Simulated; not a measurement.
# Simulated STM of Au(100)-(3x1)-Cl, hollow site, part 2 of 3

What would an STM show on Au(100)-(3x1)-Cl, hollow site at several biases?

Plane-wave DFT, PBEsol, built-in PAW (the session's first sound run).

So far, work function, upper face (eV): step 2 (relaxing the slab) 5.70.

## (3) Band densities for the images

This step: plane-wave DFT, PBEsol, built-in PAW; Tersoff-Hamann images.

In the Tersoff-Hamann model the current follows the density of the states between the Fermi level and the bias, at the tip's place. That density is a faint tail, so the mesh is dense, empty bands are added and converged tightly, and narrow windows give the spectrum.

Input file input.yaml:

```yaml
crystal:
  lattice:
    - [8.6549870017, 0.0, 0.0]
    - [0.0, 2.8849956672, 0.0]
    - [0.0, 0.0, 24.4350574132]
  atoms:
    - { symbol: Au, position: [0.1666666667, 0.5, 0.3478608565] }
    - { symbol: Au, position: [0.5000000017, 0.5, 0.3478608565] }
    - { symbol: Au, position: [0.8333333317, 0.5, 0.3478608565] }
    - { symbol: Au, position: [1.7e-09, 0.0, 0.431347462] }
    - { symbol: Au, position: [0.3333333317, 0.0, 0.431347462] }
    - { symbol: Au, position: [0.6666666667, 0.0, 0.431347462] }
    - { symbol: Au, position: [0.1666666667, 0.5, 0.5156287864] }
    - { symbol: Au, position: [0.496897972, 0.5, 0.5144894838] }
    - { symbol: Au, position: [0.8364353613, 0.5, 0.5144894838] }
    - { symbol: Au, position: [-0.0137571361, 0.0, 0.5988350763] }
    - { symbol: Au, position: [0.3470904695, 0.0, 0.5988350763] }
    - { symbol: Au, position: [0.6666666667, 0.0, 0.59599046] }
    - { symbol: Cl, position: [0.1666666667, 0.5, 0.6696129935] }
kpoints:
  mp_grid: { grid: [8, 20, 1] }
hamiltonian:
  xc: pbesol
scf:
  occupations: { method: fermi_dirac, width: 0.05 }
  convergence: { dr2_threshold: 1.0e-09 }
  n_extra_bands: 26
efield:
  axis: 3
  dipole_correction: true
  ramp_position: 0.97
  ramp_width: 0.06
output:
  band_densities:
    - { e_range: [-0.1, 0] }
    - { e_range: [-0.5, 0] }
    - { e_range: [-1.0, 0] }
    - { e_range: [0, 0.1] }
    - { e_range: [0, 0.5] }
    - { e_range: [0, 1.0] }
    - { e_range: [-2.0, -1.8] }
    - { e_range: [-1.8, -1.6] }
    - { e_range: [-1.6, -1.4] }
    - { e_range: [-1.4, -1.2] }
    - { e_range: [-1.2, -1.0] }
    - { e_range: [-1.0, -0.8] }
    - { e_range: [-0.8, -0.6] }
    - { e_range: [-0.6, -0.4] }
    - { e_range: [-0.4, -0.2] }
    - { e_range: [-0.2, 0.0] }
    - { e_range: [0.0, 0.2] }
    - { e_range: [0.2, 0.4] }
    - { e_range: [0.4, 0.6] }
    - { e_range: [0.6, 0.8] }
    - { e_range: [0.8, 1.0] }
    - { e_range: [1.0, 1.2] }
    - { e_range: [1.2, 1.4] }
    - { e_range: [1.4, 1.6] }
    - { e_range: [1.6, 1.8] }
    - { e_range: [1.8, 2.0] }
  band_residual_tolerance: 0.0001
  dos: { projected: true, e_range: [-5, 4] }
  write_potential: true
  write_density: true
  volumetric_format: npy
```

Run with:

```
> dft run input.yaml --threads 4 --pin off --max-ram 6144MiB --backend cpu --events-out ev --progress --plain --runs-dir out
```

Numbers of over 12 decimals in the logs are rounded to 6 here.

What it wrote:

```text
[...]
Crystal: 13 atoms, lattice volume = 610.134 Å³
Basis set: ecut = 420 eV, 11949 PW (Γ)
Bands: 144, of which v1, the nominal top of the filled ones, is band 118 counted from 1 (117 counted from 0)
Symmetry: 4 space group operations
[...]
k-points: 55 of 160
[...]
SCF iter   1: F=—  HF=-157142.945069 eV  |F-HF|=—  |Δ(HF+E_count)|=         —  Δρ=4.94e-3  dr2=1.17e0  ethr=1.77e-3  p=-0.116 e·Å  D=-3.43e-2 V/Å  ΔV_dip=0.84 eV  dr2_dipole=5.16e-1  V_vac-E_F(+/−)=5.65/4.81 eV  ⟨swp⟩=8.2  Hψ=36154  notcnv=0  defer=476
[...]
SCF iter  10: F=-157142.878638 eV  HF=-157142.878638 eV  |F-HF|=1.54e-9  |Δ(HF+E_count)|=   1.06e-8  Δρ=2.23e-7  dr2=3.38e-10  ethr=1.00e-12  p=-0.073 e·Å  D=-2.17e-2 V/Å  ΔV_dip=0.53 eV  dr2_dipole=2.76e-12  V_vac-E_F(+/−)=5.74/5.21 eV  ⟨swp⟩=24.2  Hψ=41601  notcnv=0
SCF 1 converged in 10 iterations: F = -157142.878638 eV  dr2 = 3.38e-10
[...]
SCF converged after 10 iterations
Free energy (F): -157142.878638 eV
[...]
Internal energy: -157142.839420 eV  (E = F + TS)
E sigma→0 (E₀):  -157142.859029 eV
Entropy (-TS):   -0.039218 eV (-3.017 meV/atom)
Fermi energy:    3.517771 eV
Dipole field:    D = -0.021741 V/Å  (p = -0.073306 e·Å, saw-weighted, corrected)
Work function:   Φ+ = 5.7395 eV   Φ− = 5.2083 eV
[...]
--- Band table (eV; the first three rows and the last of 55) ---
  k-point 0: bands = [... 114 lower, 1.7415, 1.8143, 1.9221, 1.9797, 3.0814, 3.3718, 3.5319, 4.1630, ... 22 higher]
  k-point 1: bands = [... 114 lower, 1.7267, 1.7637, 1.9509, 2.1560, 3.1921, 3.3521, 3.4668, 4.2944, ... 22 higher]
  k-point 2: bands = [... 114 lower, 1.7633, 1.8577, 2.0762, 2.4732, 2.9192, 3.4811, 3.7050, 4.5950, ... 22 higher]
  k-point 54: bands = [... 114 lower, 3.9228, 3.9941, 4.7673, 4.7861, 4.8837, 5.3949, 5.7346, 5.8550, ... 22 higher]
--- Band densities, each state counted as filled ---
  window                                       electrons  max residual (eV)  cut levels
  e_range: [-0.1, 0]                            0.375000             3.1e-6           0
  e_range: [-0.5, 0]                            1.950000             3.1e-6           0
  e_range: [-1, 0]                              3.975000             3.1e-6           0
  e_range: [0, 0.1]                             0.625000             1.1e-5           0
  e_range: [0, 0.5]                             2.112500             4.8e-5           0
  e_range: [0, 1]                               3.875000             4.8e-5           0
  e_range: [-2, -1.8]                           6.350000             1.9e-6           0
  e_range: [-1.8, -1.6]                         4.612500             1.8e-6           0
  e_range: [-1.6, -1.4]                         2.400000             2.3e-6           0
  e_range: [-1.4, -1.2]                         1.650000             2.3e-6           0
  e_range: [-1.2, -1]                           1.262500             1.8e-6           0
  e_range: [-1, -0.8]                           0.725000             1.3e-6           0
  e_range: [-0.8, -0.6]                         0.600000             1.3e-6           0
  e_range: [-0.6, -0.4]                         1.037500             2.3e-6           0
  e_range: [-0.4, -0.2]                         0.775000             1.4e-6           0
  e_range: [-0.2, 0]                            0.837500             3.1e-6           0
  e_range: [0, 0.2]                             0.900000             2.4e-5           0
  e_range: [0.2, 0.4]                           0.787500             4.8e-5           0
  e_range: [0.4, 0.6]                           0.700000             3.6e-5           0
  e_range: [0.6, 0.8]                           0.637500             2.0e-5           0
  e_range: [0.8, 1]                             0.850000             3.3e-5           0
  e_range: [1, 1.2]                             0.937500             2.9e-5           0
  e_range: [1.2, 1.4]                           0.500000             2.1e-5           0
  e_range: [1.4, 1.6]                           0.775000             3.0e-5           0
  e_range: [1.6, 1.8]                           0.712500             2.0e-5           0
  e_range: [1.8, 2]                             0.825000             2.4e-5           0
```

The job ended after 3.2 min (4 threads of Arm Neoverse V2, shared host; peak memory 5.1 GiB; 13 min of CPU time).

This step gave:

* energy at zero smearing: -157142.8590 eV
* work function, upper face: 5.740 eV
* work function, lower face: 5.208 eV
* dipole along the normal: -0.07331 e·Å
* decay constant at -0.1 V: 1.392 Å⁻¹
* decay constant at -0.5 V: 1.381 Å⁻¹
* decay constant at -1 V: 1.398 Å⁻¹
* decay constant at +0.1 V: 1.355 Å⁻¹
* decay constant at +0.5 V: 1.343 Å⁻¹
* decay constant at +1 V: 1.288 Å⁻¹
* step between the vacuum levels: 0.5312 eV

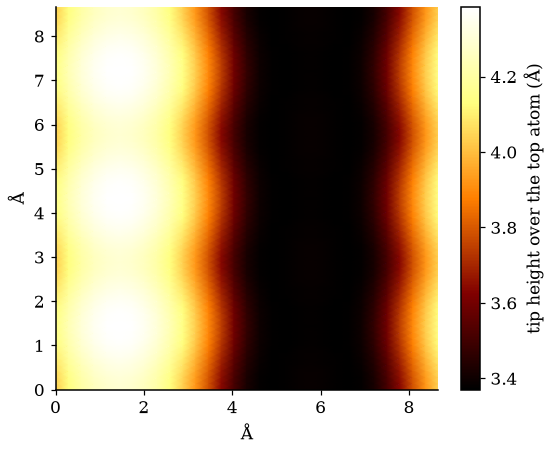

Tip height over the top atom over a1 and a2. Constant current at the density 7.313e-08 e/Å^3, sample bias +0.1 V. The cell is repeated, with its origin at the lower left corner.

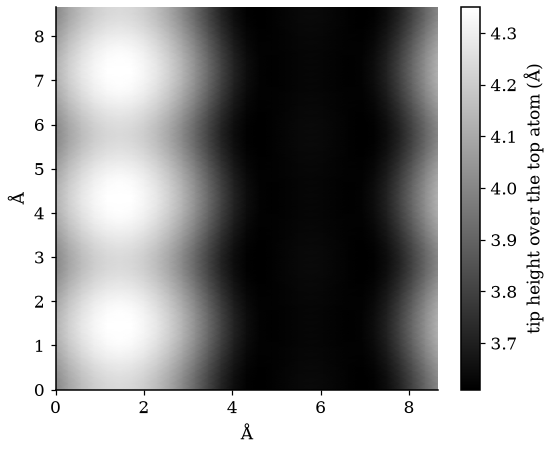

Tip height over the top atom over a1 and a2. Constant current at the density 2.586e-07 e/Å^3, sample bias +0.5 V. The cell is repeated, with its origin at the lower left corner.

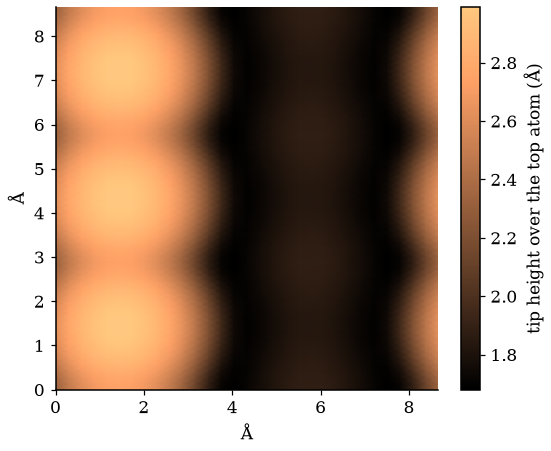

Tip height over the top atom over a1 and a2. Constant current at the density 1.799e-05 e/Å^3, sample bias -0.5 V. The cell is repeated, with its origin at the lower left corner.

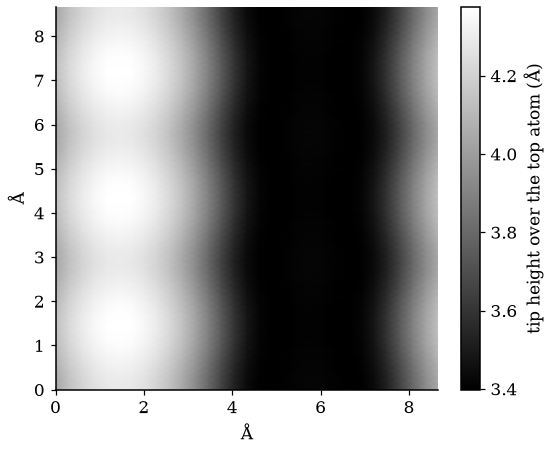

Tip height over the top atom over a1 and a2. Constant current at the density 2.746e-07 e/Å^3, sample bias -0.5 V. The cell is repeated, with its origin at the lower left corner.

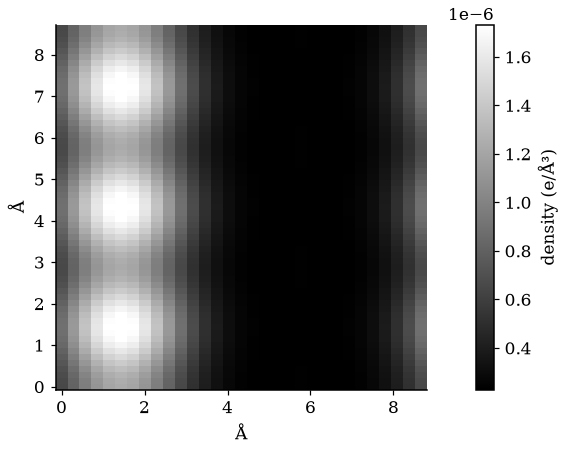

Density over a1 and a2. Constant height 4 Å over the top atom, sample bias +1 V. The cell is repeated, with its origin at the lower left corner.

The local density of states 4 A over the top atom by energy, zero at the Fermi level; values in e/(Å³ eV):

```
energy (eV)  mean over the cell  over Cl (atom 13)  over Au (atom 10)
      -1.90              4.6e-7             1.4e-6             5.7e-7
      -1.70              4.6e-7             1.4e-6             5.8e-7
      -1.50              1.1e-6             3.4e-6             1.3e-6
      -1.30              1.4e-6             5.0e-6             1.7e-6
      -1.10              1.4e-6             4.4e-6             1.7e-6
      -0.90              6.6e-7             2.1e-6             8.1e-7
      -0.70              3.8e-7             1.3e-6             4.0e-7
      -0.50              1.2e-6             3.7e-6             1.4e-6
      -0.30              6.6e-7             2.1e-6             7.7e-7
      -0.10              4.9e-7             1.4e-6             5.4e-7
      -0.05              4.6e-7             1.3e-6             4.4e-7
       0.05              7.3e-7             2.3e-6             8.0e-7
       0.10              5.6e-7             1.7e-6             6.1e-7
       0.30              4.9e-7             1.3e-6             4.7e-7
       0.50              4.2e-7             1.1e-6             3.8e-7
       0.70              8.5e-7             2.5e-6             9.8e-7
       0.90              8.4e-7             2.4e-6             8.4e-7
       1.10              1.7e-6             4.8e-6             1.9e-6
       1.30              2.7e-7             5.7e-7             1.8e-7
       1.50              1.4e-6             3.6e-6             1.5e-6
       1.70              1.5e-6             3.7e-6             1.6e-6
       1.90              4.8e-6             7.9e-6             5.0e-6
```

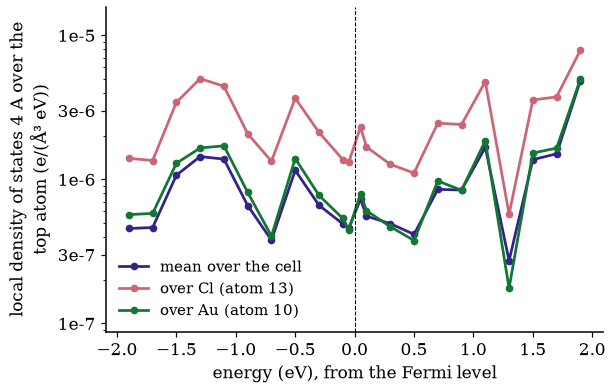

Local density of states 4 A over the top atom against energy.

States from -1 to 0 eV. The planar mean of the window's density by height over the top atom:

```
height over the top atom (Å)  planar mean of the window's density (e/Å³)
                        1.50                                      8.2e-4
                        1.75                                      3.9e-4
                        2.00                                      1.9e-4
                        2.25                                      9.2e-5
                        2.50                                      4.5e-5
                        2.75                                      2.2e-5
                        3.00                                      1.1e-5
                        3.25                                      5.5e-6
                        3.50                                      2.7e-6
                        3.75                                      1.3e-6
                        4.00                                      6.7e-7
                        4.25                                      3.3e-7
                        4.50                                      1.7e-7
                        4.75                                      8.3e-8
                        5.00                                      4.2e-8
                        5.25                                      2.1e-8
                        5.50                                      1.1e-8
                        5.75                                      5.3e-9
                        6.00                                      2.7e-9
                        6.25                                      1.4e-9
                        6.50                                     7.1e-10
                        6.75                                     3.7e-10
```

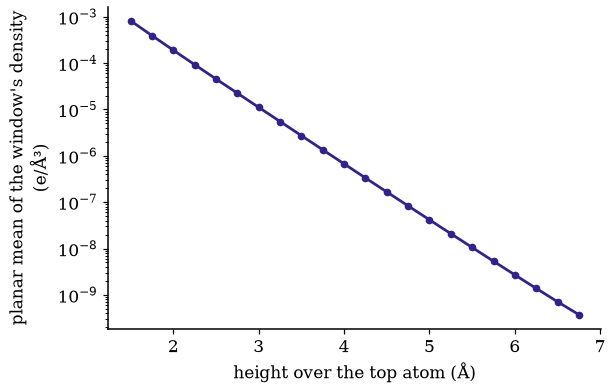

Planar mean of the window's density against height over the top atom.

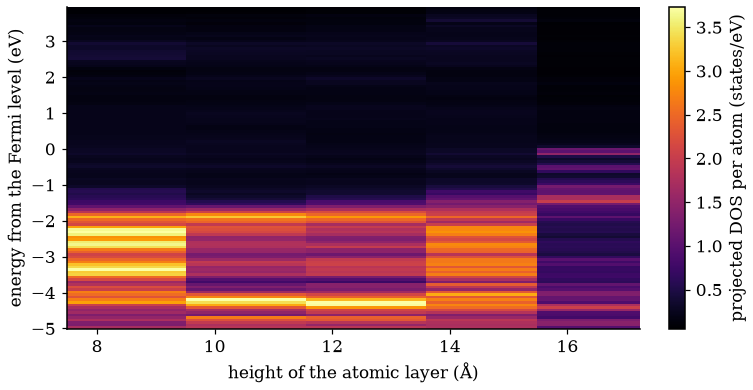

Projected DOS per atom over height of the atomic layer and energy from the Fermi level. Layers: Au3 Au3 Au3 Au3 Cl from below.

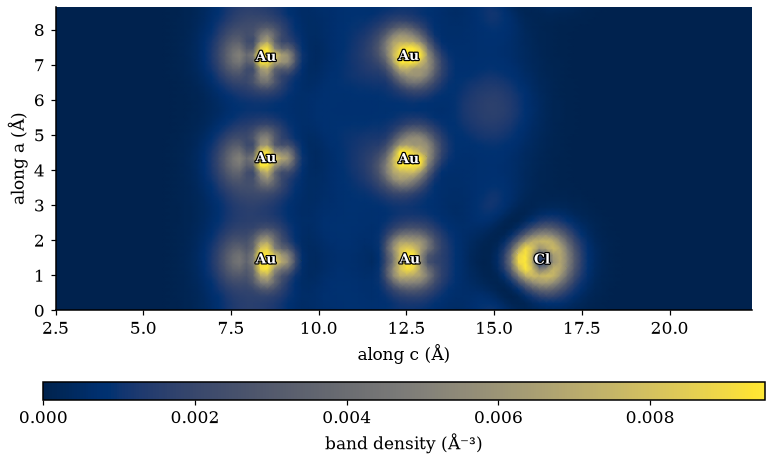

Band density in the ca plane at fractional y = 0.500, with atoms of Au and Cl within 0.2 Å of it. The far vacuum is left out of the map.

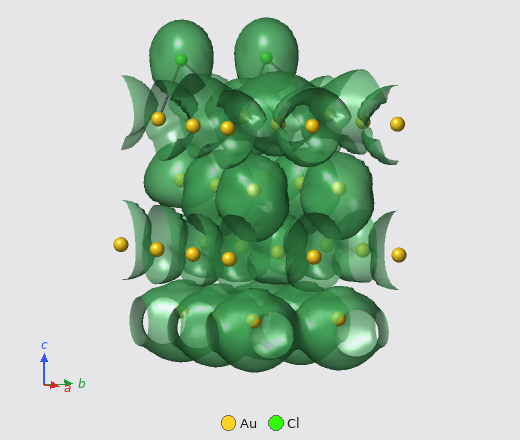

Surface of band density = 0.0011 Å⁻³, which holds about 70 % of the integral of its size. 1×2×1 cells are drawn. Bonds to atoms that aren't drawn are left out.

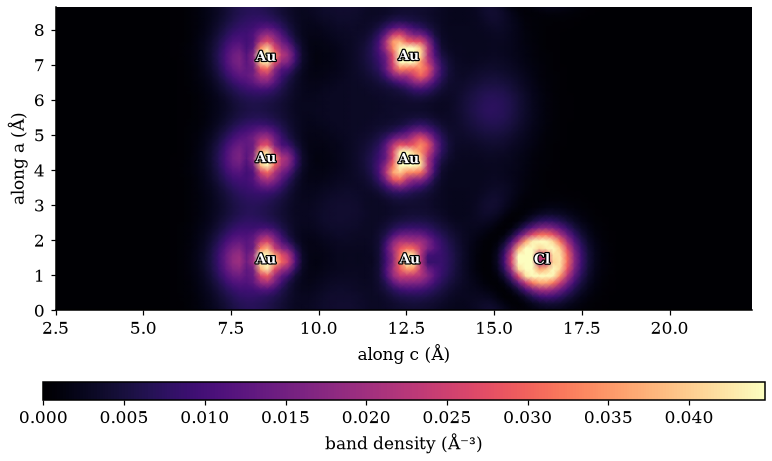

Band density in the ca plane at fractional y = 0.500, with atoms of Au and Cl within 0.2 Å of it. The far vacuum is left out of the map.

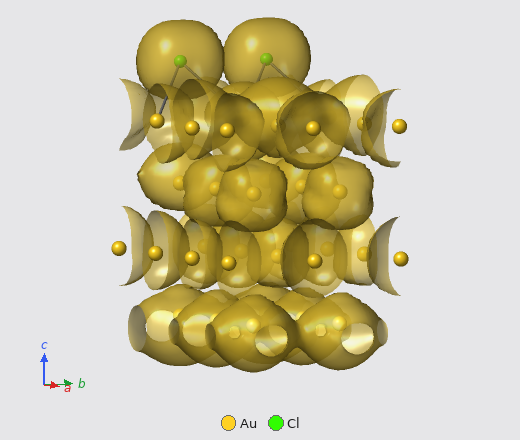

Surface of band density = 0.0057 Å⁻³, which holds about 70 % of the integral of its size. 1×2×1 cells are drawn. Bonds to atoms that aren't drawn are left out.

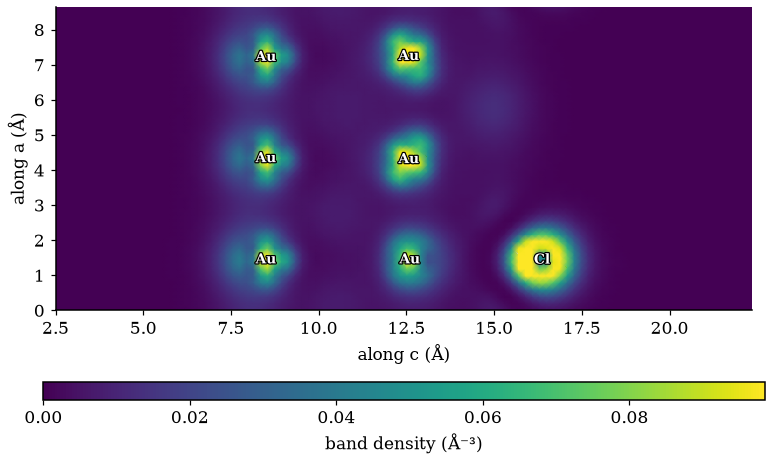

Band density in the ca plane at fractional y = 0.500, with atoms of Au and Cl within 0.2 Å of it. The far vacuum is left out of the map.

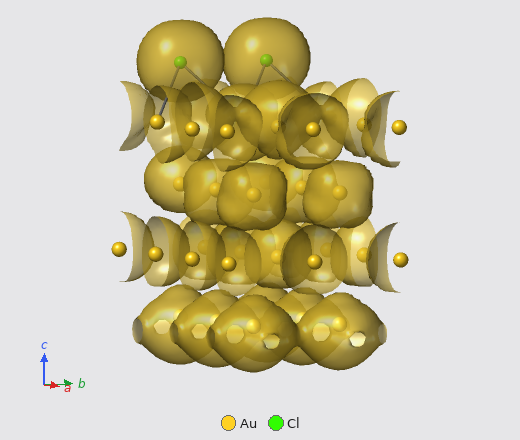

Surface of band density = 0.012 Å⁻³, which holds about 70 % of the integral of its size. 1×2×1 cells are drawn. Bonds to atoms that aren't drawn are left out.

By hand: a state at energy E under a flat barrier decays with κ = 0.512 √(barrier in eV) Å⁻¹. For the window at +0.1 V the mean barrier is 5.74 − (+0.05) = 5.69 eV, so κ = 1.22 Å⁻¹ for states at the zone centre; the fit gives 1.36 Å⁻¹. It is larger, as for states with momentum along the surface, which decay faster.

Over the biases and setpoints the corrugation runs from 0.70 to 1.4 Å.

(Part 2 of 3 ends here.)

[Logs are printed without paths, hosts, clocks, repeated set-up lines and the standing remarks that a program may print on its own settings, such as how far it seeks lower states.]

[Hosts, paths, dates, database ids (printed as entryN), source tags and the programs' standing remarks are cut or masked in the printed files.]
